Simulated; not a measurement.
# MgO (001) on Fe(100): work function and capacitance, part 3 of 6

How does MgO (001) on Fe(100) act as a gate dielectric or work-function layer?

Plane-wave DFT, PBEsol, built-in PAW.

So far, work function, upper face (eV): step 2 (the bare metal) 4.03; step 3 (7 atoms, units 1) 2.51.

### 5. Atoms held, 7 atoms, units 1, field -0.1 V/Å

Input file input.yaml:

```yaml
crystal:
  lattice:
    - [2.97691955, 0.0, 0.0]
    - [0.0, 2.97691955, 0.0]
    - [0.0, 0.0, 25.6534719083]
  atoms:
    - { symbol: Fe, position: [0.0, 0.0, 0.3508297057], spin: 2.5 }
    - { symbol: Fe, position: [0.5, 0.5, 0.4051544373], spin: 2.5 }
    - { symbol: Fe, position: [0.0, 0.0, 0.4556791871], spin: 2.5 }
    - { symbol: Fe, position: [0.5, 0.5, 0.5090386359], spin: 2.5 }
    - { symbol: Fe, position: [0.0, 0.0, 0.555516505], spin: 2.5 }
    - { symbol: Mg, position: [0.5, 0.5, 0.629369825] }
    - { symbol: O, position: [0.0, 0.0, 0.6351609014] }
magnetization:
  spin_polarized: true
kpoints:
  mp_grid: { grid: [12, 12, 1] }
hamiltonian:
  xc: pbesol
scf:
  occupations: { method: fermi_dirac, width: 0.1 }
  convergence: { dr2_threshold: 1.0e-10 }
efield:
  axis: 3
  dipole_correction: true
  ramp_position: 0.9455
  ramp_width: 0.0927
  amplitude: -0.1
output:
  write_potential: true
  write_density: true
  volumetric_format: npy
```

Run with:

```sh
$ dft run input.yaml --threads 4 --pin off --max-ram 8192MiB --backend cpu --events-out ev --progress --plain --runs-dir out
```

Numbers of over 12 decimals in the logs are rounded to 6 here.

What it wrote:

```text
[...]
Crystal: 7 atoms, lattice volume = 227.342 Å³
Basis set: ecut = 420 eV, 4305 PW (Γ)
Bands: 66, of which v1, the nominal top of the filled ones, is band 48 counted from 1 (47 counted from 0)
Symmetry: 8 space group operations
k-points: 28 of 144
[...]
Starting moments: Σ|m| = 12.5 μB on 5 of 7 sites
[...]
SCF iter   1: F=—  HF=-24718.443740 eV  |F-HF|=—  |Δ(HF+E_count)|=         —  Δρ=5.54e-2 (↑3.69e-2 ↓5.54e-2)  dr2=2.01e1  dr2_m=2.19e0  M=12.534 μB ∫|m|=12.691 μB  β_m=1.00  ethr=3.10e-3  p=-0.049 e·Å  D=-3.93e-2 V/Å  ΔV_dip=1.01 eV  dr2_dipole=1.33e0  V_vac-E_F(+/−)=6.86/8.13 eV  ⟨swp⟩=11.1  Hψ=19480  notcnv=0  defer=80
[...]
SCF iter  18: F=-24716.546489 eV  HF=-24716.546489 eV  |F-HF|=8.73e-11  |Δ(HF+E_count)|=  1.71e-10  Δρ=6.10e-8 (↑1.99e-8 ↓6.10e-8)  dr2=2.52e-11  dr2_m=1.25e-12  M=13.049 μB ∫|m|=13.599 μB  ethr=1.00e-12  p=0.016 e·Å  D=1.28e-2 V/Å  ΔV_dip=-0.33 eV  dr2_dipole=3.36e-12  V_vac-E_F(+/−)=1.85/4.45 eV  ⟨swp⟩=13.6  Hψ=15147  notcnv=0
SCF 1 converged in 18 iterations: F = -24716.546489 eV  dr2 = 2.52e-11
[...]
SCF converged after 18 iterations
Magnetization: 13.0491 μB (54.5246 up, 41.4754 down)
Absolute magnetization: 13.5993 μB (∫|ρ↑−ρ↓|, with the PAW one-centre terms)
[...]
Per-site moments (μB) at R_I (Å): [(3.006502, 1.041364), (2.434745, 1.019717), (2.459849, 1.019717), (2.436449, 0.997930), (2.496662, 0.842802), (-0.00564852, 0.870472), (0.038197, 0.842802)]
Free energy (F): -24716.546489 eV
[...]
Internal energy: -24716.350795 eV  (E = F + TS)
E sigma→0 (E₀):  -24716.448642 eV
Entropy (-TS):   -0.195695 eV (-27.956 meV/atom)
Fermi energy:    3.520249 eV
Dipole field:    D = 0.012789 V/Å  (p = 0.016068 e·Å, saw-weighted, corrected)
Work function:   not extracted (applied field tilts the vacuum); planar V_es + V_field profile in the machine report
[...]
--- Band table (eV; the first three rows and the last of 56) ---
  k-point 0 ↑: bands = [... 44 lower, 1.5592, 1.6030, 1.8694, 1.8791, 1.8791, 2.2983, 2.3448, 2.8280, ... 14 higher]
  k-point 1 ↑: bands = [... 44 lower, 1.6102, 1.6139, 1.7253, 1.8960, 2.1793, 2.2768, 2.3550, 2.6381, ... 14 higher]
  k-point 2 ↑: bands = [... 44 lower, 1.7071, 1.7296, 1.8755, 2.0065, 2.2256, 2.3893, 2.3901, 2.5846, ... 14 higher]
  k-point 27 ↓: bands = [... 44 lower, 4.6724, 4.6879, 5.0505, 5.0947, 5.1793, 5.1793, 5.2287, 5.2555, ... 14 higher]
```

Run time: 48 s. Hardware: 4 threads of Arm Neoverse V1, shared host; peak memory 1.2 GiB.

Numbers from this step:

```yaml
energy_at_zero_smearing: -24716.4486 eV
total_moment: 13.05 μB
site_moments: 3.007, 2.435, 2.460, 2.436, 2.497, -0.005649, 0.03820 μB
dipole_along_the_normal: 0.01607 e·Å
```

The dipole is 0.0161 e·Å.

### 6. Film on the metal, relaxed, 9 atoms, units 2

System of this step: 2 units of MgO (001) on Fe(100). The cell holds 9 atoms: 5 Fe, 2 Mg and 2 O. Its edges and angles: a = 2.977 Å, b = 2.977 Å, c = 27.758 Å, α = 90.0°, β = 90.0°, γ = 90.0°. Regions: metal, 5 atoms (5 Fe); film, 4 atoms (2 Mg and 2 O). Vacuum lies along c.

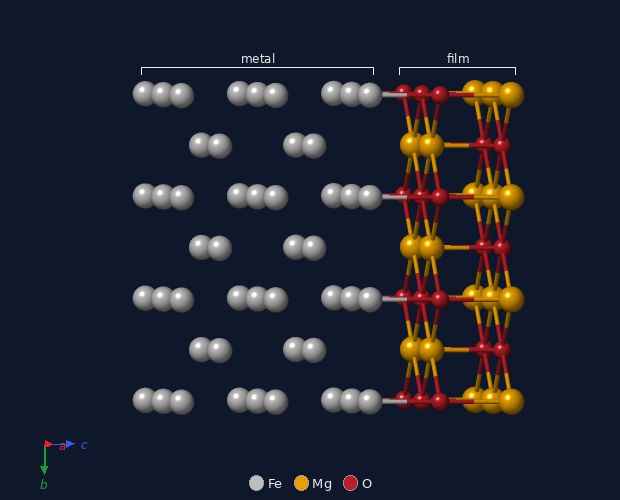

The cell of this step (iron light grey, magnesium orange, oxygen red). 2×3×1 cells are drawn. Some periodic images of atoms are drawn too.

The next thickness, treated alike, to see whether the work function has settled and what the added layers screen.

Input file input.yaml:

```yaml
crystal:
  lattice:
    - [2.97691955, 0.0, 0.0]
    - [0.0, 2.97691955, 0.0]
    - [0.0, 0.0, 27.7584719083]
  atoms:
    - { symbol: Fe, position: [0.0, 0.0, 0.3242253403], spin: 2.5 }
    - { symbol: Fe, position: [0.5, 0.5, 0.3744304806], spin: 2.5 }
    - { symbol: Fe, position: [0.0, 0.0, 0.4246356209], spin: 2.5 }
    - { symbol: Fe, position: [0.5, 0.5, 0.4748407612], spin: 2.5 }
    - { symbol: Fe, position: [0.0, 0.0, 0.5250459015], spin: 2.5 }
    - { symbol: Mg, position: [0.5, 0.5, 0.5999419551] }
    - { symbol: O, position: [0.0, 0.0, 0.5999419551] }
    - { symbol: Mg, position: [0.0, 0.0, 0.6757746597] }
    - { symbol: O, position: [0.5, 0.5, 0.6757746597] }
magnetization:
  spin_polarized: true
kpoints:
  mp_grid: { grid: [12, 12, 1] }
hamiltonian:
  xc: pbesol
scf:
  occupations: { method: fermi_dirac, width: 0.1 }
  convergence: { dr2_threshold: 1.0e-09 }
efield:
  axis: 3
  dipole_correction: true
  ramp_position: 0.97
  ramp_width: 0.06
relax:
  f_tol: 0.01
  max_steps: 90
  constraints: [{ sites: [0, 1] }]
output:
  dos: { projected: true, e_range: [-8, 6] }
  bader: true
  write_potential: true
  write_density: true
  volumetric_format: npy
  elf: true
```

What it wrote:

```text
[...]
Crystal: 9 atoms, lattice volume = 245.997 Å³
Basis set: ecut = 420 eV, 4649 PW (Γ), exchange–correlation on 40×40×384 points (8 copies of the dense FFT grid, shifted against one another)
Bands: 75, of which v1, the nominal top of the filled ones, is band 56 counted from 1 (55 counted from 0)
Symmetry: 8 space group operations
k-points: 28 of 144
[...]
Starting moments: Σ|m| = 12.5 μB on 5 of 9 sites
[...]
SCF iter   1: F=—  HF=-27194.959028 eV  |F-HF|=—  |Δ(HF+E_count)|=         —  Δρ=5.05e-2 (↑3.39e-2 ↓5.05e-2)  dr2=2.23e1  dr2_m=9.63e-1  M=12.610 μB ∫|m|=12.761 μB  β_m=1.00  ethr=3.10e-3  p=0.000 e·Å  D=2.17e-6 V/Å  ΔV_dip=-0.00 eV  dr2_dipole=3.82e-1  V_vac-E_F(+/−)=7.47/7.47 eV  ⟨swp⟩=10.2  Hψ=20430  notcnv=0  defer=88
[...]
SCF iter  19: F=-27192.140833 eV  HF=-27192.140833 eV  |F-HF|=3.17e-10  |Δ(HF+E_count)|=  1.89e-10  Δρ=1.90e-7 (↑9.79e-8 ↓1.90e-7)  dr2=3.83e-10  dr2_m=1.17e-11  M=13.568 μB ∫|m|=14.157 μB  ethr=1.00e-12  p=0.106 e·Å  D=7.78e-2 V/Å  ΔV_dip=-2.16 eV  dr2_dipole=7.23e-11  V_vac-E_F(+/−)=1.78/3.94 eV  ⟨swp⟩=13.5  Hψ=25697  notcnv=0
SCF 1 converged in 19 iterations: F = -27192.140833 eV  dr2 = 3.83e-10
[...]
relax step   1: F+E_penalty+E_count = -27192.14083264 eV  Δ(F+E_penalty+E_count) = +0.000e0 eV  max|allowed force component| = 9.615e-1 eV/Å  Δτ_max = 0.0000 Å  (19 SCF iters, accepted)
[...]
SCF iter  17: F=-27192.273306 eV  HF=-27192.273306 eV  |F-HF|=1.64e-10  |Δ(HF+E_count)|=  7.28e-11  Δρ=1.73e-7 (↑4.71e-8 ↓1.73e-7)  dr2=2.10e-10  dr2_m=2.18e-11  M=13.385 μB ∫|m|=13.952 μB  ethr=1.00e-12  p=0.105 e·Å  D=7.72e-2 V/Å  ΔV_dip=-2.14 eV  dr2_dipole=4.07e-11  V_vac-E_F(+/−)=1.79/3.93 eV  ⟨swp⟩=11.0  Hψ=21787  notcnv=0
SCF 2 converged in 17 iterations: F = -27192.273306 eV  dr2 = 2.10e-10
relax step   2: F+E_penalty+E_count = -27192.27330590 eV  Δ(F+E_penalty+E_count) = -1.325e-1 eV  max|allowed force component| = 4.436e-1 eV/Å  Δτ_max = 0.1945 Å  (17 SCF iters, accepted)
SCF iter   1: F=—  HF=-27192.329691 eV  |F-HF|=—  |Δ(HF+E_count)|=         —  Δρ=8.67e-3 (↑7.27e-3 ↓8.67e-3)  dr2=2.50e-1  dr2_m=9.07e-2  M=13.168 μB ∫|m|=13.720 μB  β_m=1.00  ethr=2.63e-3  p=0.105 e·Å  D=7.72e-2 V/Å  ΔV_dip=-2.14 eV  dr2_dipole=1.56e-3  V_vac-E_F(+/−)=1.82/3.96 eV  ⟨swp⟩=5.7  Hψ=12388  notcnv=0  defer=151
[...]
SCF iter  13: F=-27192.325098 eV  HF=-27192.325098 eV  |F-HF|=7.31e-10  |Δ(HF+E_count)|=  6.22e-10  Δρ=3.17e-7 (↑1.75e-7 ↓3.17e-7)  dr2=7.46e-10  dr2_m=2.97e-11  M=13.108 μB ∫|m|=13.661 μB  ethr=1.00e-12  p=0.087 e·Å  D=6.41e-2 V/Å  ΔV_dip=-1.78 eV  dr2_dipole=3.12e-11  V_vac-E_F(+/−)=2.11/3.89 eV  ⟨swp⟩=11.0  Hψ=25372  notcnv=0
SCF 3 converged in 13 iterations: F = -27192.325098 eV  dr2 = 7.46e-10
relax step   3: F+E_penalty+E_count = -27192.32509782 eV  Δ(F+E_penalty+E_count) = -5.179e-2 eV  max|allowed force component| = 1.865e-1 eV/Å  Δτ_max = 0.1936 Å  (13 SCF iters, accepted)
[...]
relax step   4: F+E_penalty+E_count = -27192.32690796 eV  Δ(F+E_penalty+E_count) = -1.810e-3 eV  max|allowed force component| = 9.624e-2 eV/Å  Δτ_max = 0.0251 Å  (13 SCF iters, accepted)
[...]
relax step   5: F+E_penalty+E_count = -27192.32768508 eV  Δ(F+E_penalty+E_count) = -7.771e-4 eV  max|allowed force component| = 7.689e-2 eV/Å  Δτ_max = 0.0203 Å  (12 SCF iters, accepted)
SCF iter   1: F=—  HF=-27192.328043 eV  |F-HF|=—  |Δ(HF+E_count)|=         —  Δρ=1.62e-4 (↑1.12e-4 ↓1.62e-4)  dr2=5.86e-4  dr2_m=2.54e-5  M=13.048 μB ∫|m|=13.603 μB  β_m=1.00  ethr=1.46e-6  p=0.090 e·Å  D=6.64e-2 V/Å  ΔV_dip=-1.84 eV  dr2_dipole=2.18e-4  V_vac-E_F(+/−)=2.04/3.88 eV  ⟨swp⟩=2.2  Hψ=7622  notcnv=0  defer=134
[...]
SCF iter  12: F=-27192.327937 eV  HF=-27192.327937 eV  |F-HF|=5.82e-11  |Δ(HF+E_count)|=  4.37e-11  Δρ=1.19e-7 (↑6.37e-8 ↓1.19e-7)  dr2=5.68e-11  dr2_m=9.42e-12  M=13.047 μB ∫|m|=13.601 μB  ethr=1.00e-12  p=0.089 e·Å  D=6.54e-2 V/Å  ΔV_dip=-1.82 eV  dr2_dipole=5.98e-13  V_vac-E_F(+/−)=2.06/3.88 eV  ⟨swp⟩=9.0  Hψ=21767  notcnv=0
SCF 6 converged in 12 iterations: F = -27192.327937 eV  dr2 = 5.68e-11
relax step   6: F+E_penalty+E_count = -27192.32793702 eV  Δ(F+E_penalty+E_count) = -2.519e-4 eV  max|allowed force component| = 6.751e-3 eV/Å  Δτ_max = 0.0042 Å  (12 SCF iters, accepted)
[...]
SCF converged after 12 iterations
Magnetization: 13.0466 μB (62.5233 up, 49.4767 down)
Absolute magnetization: 13.6013 μB (∫|ρ↑−ρ↓|, with the PAW one-centre terms)
[...]
Per-site moments (μB) at R_I (Å): [(3.004619, 1.041364), (2.436693, 1.019917), (2.462540, 1.019917), (2.443134, 0.997078), (2.499735, 0.841602), (-0.00618695, 0.868747), (0.034214, 0.841602), (0.00125029, 0.855037), (0.0018581, 0.868384)]
Free energy (F): -27192.327937 eV
[...]
Internal energy: -27192.133094 eV  (E = F + TS)
E sigma→0 (E₀):  -27192.230516 eV
Entropy (-TS):   -0.194843 eV (-21.649 meV/atom)
Fermi energy:    4.241351 eV
Dipole field:    D = 0.065393 V/Å  (p = 0.088899 e·Å, saw-weighted, corrected)
Work function:   Φ+ = 2.0602 eV   Φ− = 3.8754 eV
[...]
--- Forces (eV/Å), atoms counted from 1 ---
  atom   1  Fe     0.00000000     0.00000000     1.02021841
  atom   2  Fe     0.00000000     0.00000000    -1.01924224
  atom   3  Fe     0.00000000     0.00000000    -0.00018867
  atom   4  Fe     0.00000000     0.00000000    -0.00287878
  atom   5  Fe    -0.00000000     0.00000000     0.00189764
  atom   6  Mg     0.00000000     0.00000000     0.00048761
  atom   7  O     -0.00000000     0.00000000    -0.00274508
  atom   8  Mg     0.00000000     0.00000000    -0.00430624
  atom   9  O     -0.00000000     0.00000000     0.00675056
  max |Σ_I F_I| component: 6.80e-6 eV/Å
--- Band table (eV; the first three rows and the last of 56) ---
  k-point 0 ↑: bands = [... 52 lower, 2.2731, 2.3297, 2.5899, 2.5899, 2.5902, 3.0165, 3.0674, 3.5500, ... 15 higher]
  k-point 1 ↑: bands = [... 52 lower, 2.3209, 2.3265, 2.4482, 2.6095, 2.8980, 2.9957, 3.0772, 3.3570, ... 15 higher]
  k-point 2 ↑: bands = [... 52 lower, 2.4233, 2.4489, 2.5965, 2.7258, 2.9450, 3.1068, 3.1111, 3.3037, ... 15 higher]
  k-point 27 ↓: bands = [... 52 lower, 5.3806, 5.3991, 5.7764, 5.8154, 5.9025, 5.9025, 5.9489, 5.9807, ... 15 higher]
--- Relaxed structure (6 steps of the walk, 6 accepted, 0 SCFs on fresh bases) ---
  F+E_penalty+E_count = -27192.32793702 eV   max|allowed force component| = 6.751e-3 eV/Å
  atoms:
    - { symbol: Fe, position: [0.0, 0.0, 0.3242253403] }
    - { symbol: Fe, position: [0.5, 0.5, 0.3744304806] }
    - { symbol: Fe, position: [0, 0.0, 0.421157] }
    - { symbol: Fe, position: [0.5, 0.5, 0.470480] }
    - { symbol: Fe, position: [0, 0.0, 0.513282] }
    - { symbol: Mg, position: [0.5, 0.5, 0.584384] }
    - { symbol: O, position: [0, 0.0, 0.586782] }
    - { symbol: Mg, position: [0, 0.0, 0.661456] }
    - { symbol: O, position: [0.5, 0.5, 0.662426] }
--- Bader charges: 9 sites ---
  site symbol  charge [e]  shift [e]    m [muB]
     0     Fe      0.0528     0.0001     3.1378
     1     Fe     -0.0740     0.0000     2.3975
     2     Fe      0.0260     0.0001     2.4327
     3     Fe     -0.0866     0.0000     2.4068
     4     Fe      0.0150     0.0001     2.6233
     5     Mg      1.6915     0.0037    -0.0112
     6      O     -1.6296     0.0039     0.0506
     7     Mg      1.7111     0.0042     0.0023
     8      O     -1.7062     0.0038     0.0068
  estimated error of the sums over rays = 9.1e-4 e
```

The job ended after 4.4 min (4 threads; peak memory 1.3 GiB; 17 min of CPU time).

Step by step:

```tsv
step	energy less that of the first step (eV)	largest force component (eV/Å)
1	0.0000	0.9615
2	-0.1325	0.4436
3	-0.1843	0.1865
4	-0.1861	0.0962
5	-0.1869	0.0769
6	-0.1871	0.0068
```

The run keeps the 8 symmetry operations that it works with, so distortions that break them were not tested.

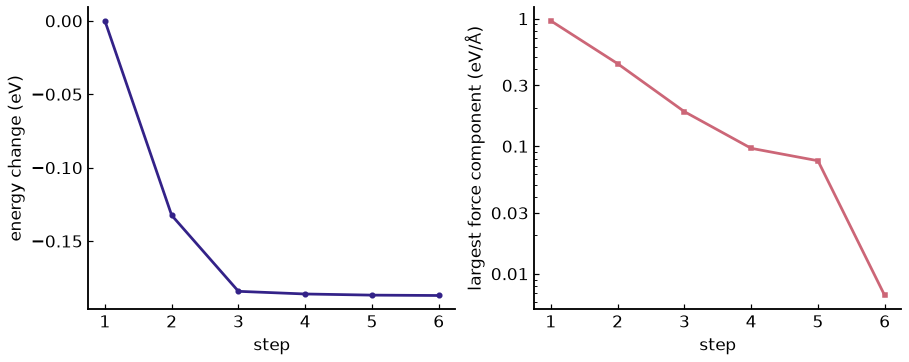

Energy and largest force along the relaxation.

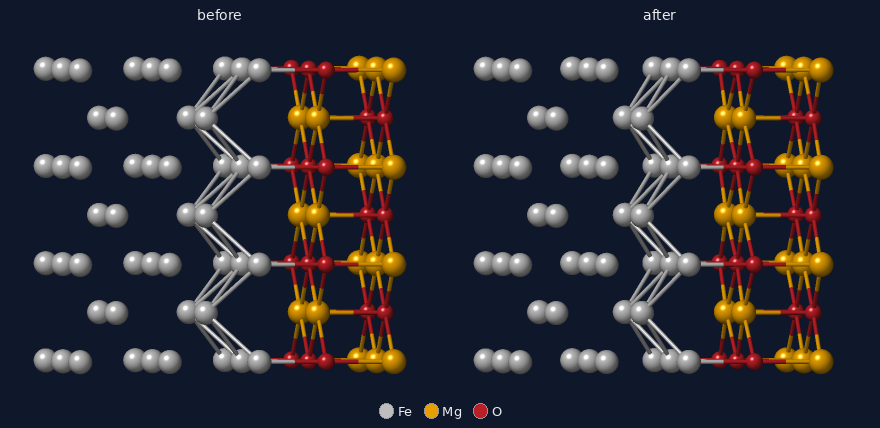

The structure before and after the relaxation, drawn at the same scale.

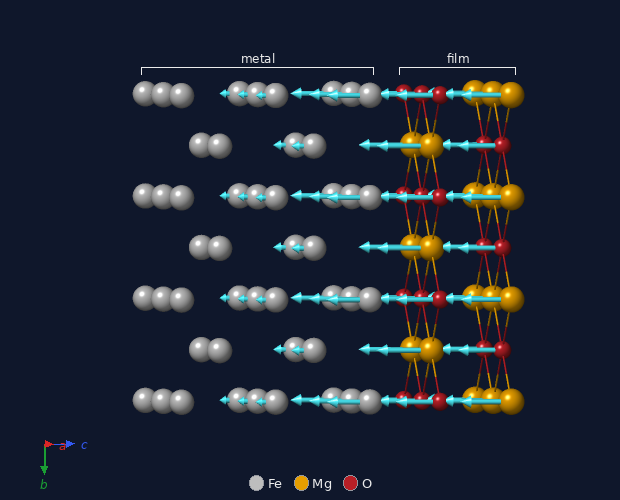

Displacements in the relaxation, exaggerated; the longest in the cell stands for 0.43 Å. 2×3×1 cells are drawn. Some periodic images of atoms are drawn too.

The atoms that moved most (Å):

```tsv
atom	dx	dy	dz	length
Mg6	0.000	0.000	-0.432	0.432
Mg8	0.000	0.000	-0.397	0.397
O9	0.000	0.000	-0.371	0.371
O7	0.000	0.000	-0.365	0.365
Fe5	0.000	0.000	-0.327	0.327
Fe4	0.000	0.000	-0.121	0.121
Fe3	0.000	0.000	-0.097	0.097
```

Numbers from this step:

```
energy at zero smearing        : -27192.2305 eV
work function, upper face      : 2.060 eV
work function, lower face      : 3.875 eV
dipole along the normal        : 0.08890 e·Å
step between the vacuum levels : -1.815 eV
```

The density of states has structure finer than the step of the table below, so its rows give means over 0.5 eV, whole bins alone (the curve runs from -8 to 2 eV). Peaks (eV: height): total -3.51: 15.4, -1.75: 16.4, -1.30: 18.7, -1.23: 16.6, -1.12: 16.7, -0.98: 16.0, 1.68: 14.9; up -4.11: 11.7, -3.51: 12.8, -2.81: 10.9, -1.30: 14.8, -1.23: 9.99, -1.12: 11.7, -0.98: 10.2; down -1.75: 7.73, 0.18: 13.0, 1.16: 8.22, 1.33: 9.54, 1.58: 11.1, 1.68: 13.6, 1.89: 11.3.

The density of states by energy, zero at the Fermi level; means over each step; values in states/eV a cell:

```tsv
energy (eV)	total	up	down
-7.5	1.19	0.671	0.519
-7.0	4.07	2.20	1.87
-6.5	2.74	1.16	1.58
-6.0	2.54	1.55	0.993
-5.5	2.67	1.48	1.19
-5.0	4.95	2.66	2.29
-4.5	6.28	4.10	2.17
-4.0	9.10	6.45	2.65
-3.5	9.76	7.47	2.29
-3.0	8.13	6.39	1.74
-2.5	8.52	5.44	3.08
-2.0	8.95	5.95	3.00
-1.5	11.2	6.64	4.61
-1.0	12.6	7.23	5.36
-0.5	7.45	3.68	3.77
0.0	6.21	2.14	4.06
0.5	4.98	1.03	3.96
1.0	6.49	0.922	5.57
1.5	8.57	1.04	7.53
```

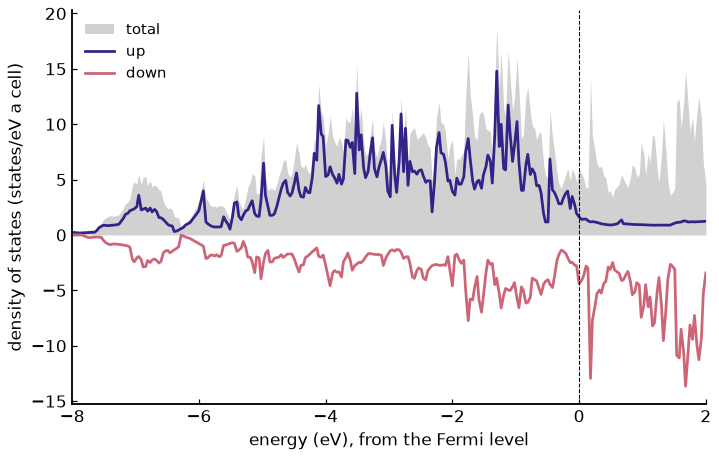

Density of states, plotted against energy. Down spins are drawn negative.

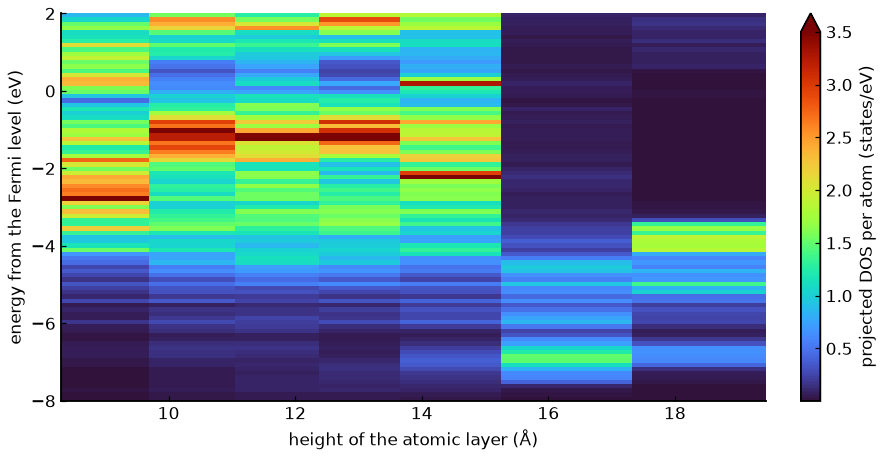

Projected DOS per atom over height of the atomic layer and energy from the Fermi level. Layers: Fe Fe Fe Fe Fe MgO MgO from below.

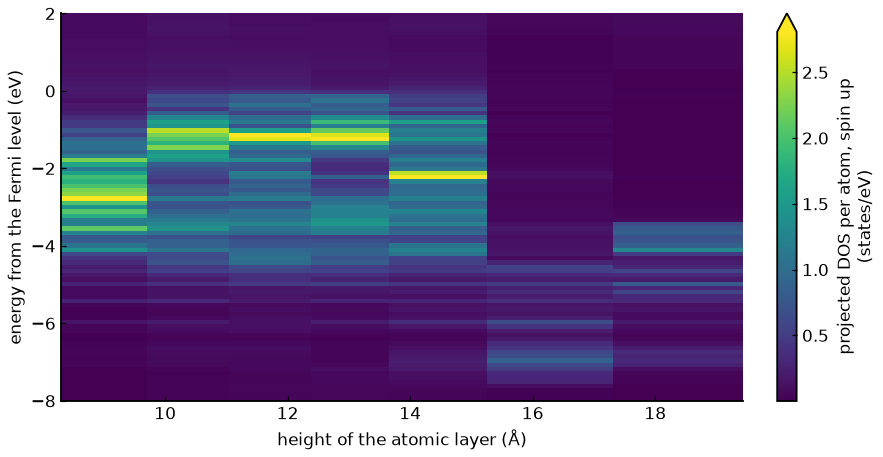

Projected DOS per atom, spin up over height of the atomic layer and energy from the Fermi level. Layers: Fe Fe Fe Fe Fe MgO MgO from below.

[end of part 3 of 6]

[Logs are printed without paths, hosts, clocks, repeated set-up lines and the standing remarks that a program may print on its own settings, such as how far it seeks lower states.]

[Hosts, paths, dates, database ids (printed as entryN), source tags and the programs' standing remarks are cut or masked in the printed files.]

[Maps of the electrostatic potential energy from the program leave out the sawtooth potential of an applied field or a dipole correction, so their vacuum need not be flat; planar profiles and work functions include it.]
